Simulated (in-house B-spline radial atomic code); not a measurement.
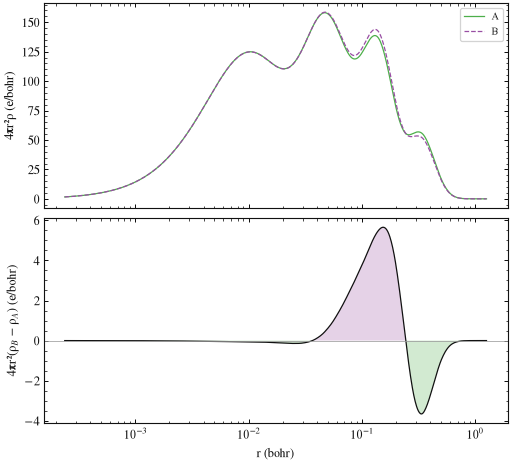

Po⁴⁴⁺ (Z = 84, 40 electrons) was computed in two configurations: [Ar] 3d9 4s2 4p6 4d5 (3d3/2: 3, 3d5/2: 6, 4d3/2: 4, 4d5/2: 1); [Kr] 4d4 (4d3/2: 4). All numbers are computed, not measured: Dirac-Hartree-Fock, average of configuration, Fermi nucleus, basis-set limit (an in-house B-spline radial code).

The plot shows both radial densities and the radial density of run B less that of run A; on the logarithmic r axis, areas aren't charges.

**Which run is A and which is B? Where does the charge move?**

A is [Ar] 3d9 4s2 4p6 4d5 (3d3/2: 3, 3d5/2: 6, 4d3/2: 4, 4d5/2: 1); B is [Kr] 4d4 (4d3/2: 4). B holds 0.70 electrons more than A where the difference is positive (most at r = 0.15 bohr) and 0.70 electrons fewer where it is negative (most at r = 0.33 bohr), with no net change. The energy of B less that of A is −2619 eV.

Of two timed runs behind this, the shorter took 0.45 s of wall time and the longer 0.53 s, on one thread (processor not recorded).
